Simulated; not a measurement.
| atom | x (Å) | y (Å) | z (Å) |
| --- | --- | --- | --- |
| Al | -0.1534 | -1.1893 | 0.1060 |
| C | 0.8463 | 0.0727 | -1.0421 |
| H | -0.7957 | -2.4922 | -0.5274 |
| H | 0.2998 | -1.1506 | 1.6452 |
| H | -1.4910 | 0.7363 | 0.8227 |
| F | -1.8161 | -0.0654 | 0.4111 |
| H | 0.3482 | 1.3751 | 1.1613 |
| F | -0.4659 | 1.7915 | 1.3546 |
| H | 0.2215 | 0.5105 | -1.8271 |
| H | 1.3709 | 0.9023 | -0.5498 |
| H | 1.6352 | -0.4913 | -1.5547 |

A transition-state structure; geometry: PBE0-D4/def2-TZVP.

Method: RKS PBE0-D4/def2-TZVPP.

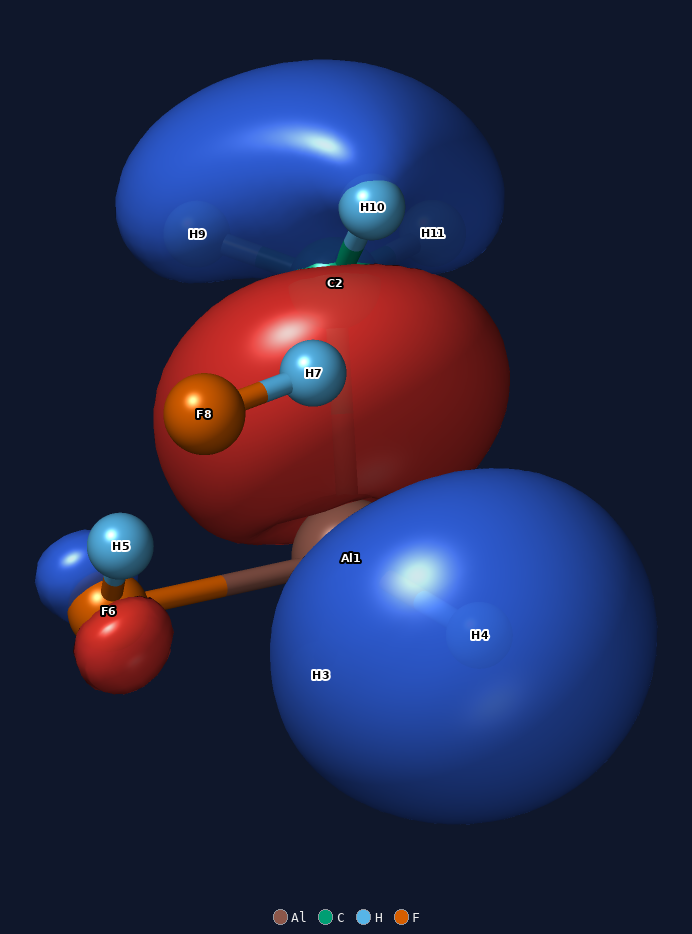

CH6AlF···HF. The HOMO at ±0.08 Å⁻³ᐟ² (red and blue are the two phases), seen at an oblique angle.

Question: What is the character of this orbital?

Answer: It lies mainly on C2 (about 35 %), H4 (about 30 %) and Al1 (about 25 %). Its energy is −7.79 eV.

The PBE0-D4/def2-TZVPP run behind this (11 atoms in its input) took 8 s of wall time on 4 threads of AMD EPYC. The host was shared, so the time is rough. The program was a development build.
